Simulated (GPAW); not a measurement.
# Deformation density of WO₃

WO₃ (space group Pm3̄m, No. 221), with a = 3.830 Å. The map shows the electron density less that of free, spherical, neutral atoms set at the same places, in a plane through a W atom and its nearest O neighbour. It comes from a density by PBE in GPAW (a 550 eV cutoff and 5 × 5 × 5 k-points). The geometry is the one relaxed with PBE. Green marks more electrons than in the free atoms, pink fewer; grey discs hide the 0.65 Å about each nucleus in or near the plane.

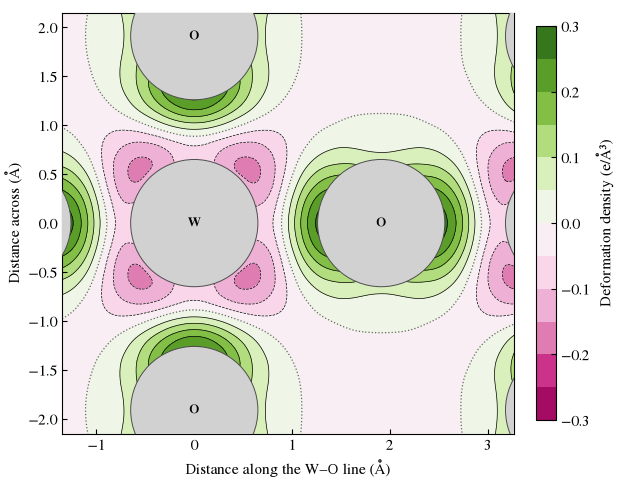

W and O are 1.92 Å apart. Halfway between them the deformation density is 0.048 e/Å³. Counted over the region closer to an atom than to any other, the charges are O −0.24 e and W +0.72 e (positive where electrons were lost). Whether WO₃ takes this structure at room conditions isn't tested here.

Values given without a source come from calculations.

Measured cost: 7.3 s on 4 MPI ranks of Arm Neoverse V1, shared host (GPAW, SCF and density, PBE, WO3, 4 atoms, k-mesh 5×5×5, cutoff 550 eV).
